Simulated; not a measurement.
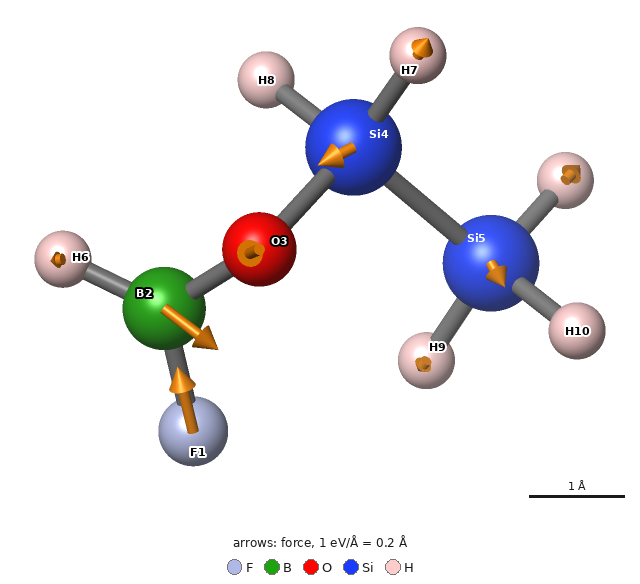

Starting geometry of BSi2H6OF (coarse preliminary run) with the computed forces as orange arrows. Style: ball-and-stick. Shown at a tilt.

The start comes from a force field.

Method: RKS PBE-D4/def2-SVP.

Input
```yaml
crystal:
  periodic: [false, false, false]
  atoms:
    - {symbol: F, position_ang: [-2.282000, -0.537100, 0.969100]}
    - {symbol: B, position_ang: [-1.940500, 0.733700, 0.305500]}
    - {symbol: O, position_ang: [-0.707000, 1.385100, 0.649700]}
    - {symbol: Si, position_ang: [0.571400, 0.801900, -0.455100]}
    - {symbol: Si, position_ang: [1.243200, -1.222000, 0.184100]}
    - {symbol: H, position_ang: [-2.674600, 1.275700, -0.455700]}
    - {symbol: H, position_ang: [1.663700, 1.721900, -0.474700]}
    - {symbol: H, position_ang: [-0.013000, 0.722300, -1.823000]}
    - {symbol: H, position_ang: [0.125200, -2.150400, 0.262200]}
    - {symbol: H, position_ang: [1.817700, -1.104700, 1.574300]}
    - {symbol: H, position_ang: [2.261200, -1.683500, -0.715700]}
basis:
  gaussian: {orbitals: def2-SVP}
hamiltonian: {xc: pbe, dispersion: d4}
relax: {f_tol: 0.03, max_steps: 200}
```

Command:
```bash
dft run in.yaml --threads 4 --pin off --events-out ev --progress --plain --max-ram 10444MiB
```

> Is this structure relaxed? If not, where do the atoms go?

It isn't relaxed: the largest force vector, on F1, is 3.86 eV/Å. The final displacements have little in common with the starting forces (cosine between the two patterns 0.19). After 14 geometry steps the energy has fallen by 1.121 eV. Largest force component: 3.3 eV/Å at the start, 0.02 eV/Å at the end. The largest move after the best rigid fit is that of H6, 1.16 Å. By element the largest moves are H 1.16 Å, O 1.00 Å, F 0.57 Å, Si 0.31 Å, B 0.19 Å. Among the contacts that change: Si4–Si5 2.226 → 2.358 Å, F1–B2 1.474 → 1.347 Å, B2–O3 1.437 → 1.350 Å, Si4–H7 1.428 → 1.503 Å. Among the angles between lasting bonds that change: B2–O3–Si4 108.5° → 133.4°, F1–B2–H6 122.6° → 118.6°, O3–Si4–H7 110.2° → 106.2°. Among other motions, groups turn about B2–O3 by about 90°, O3–Si4 by about 80°.

Cost: the run behind this (11 atoms in its input) needed 19 s on 4 threads of Arm Neoverse V1. The host was shared, and the program was a development build.
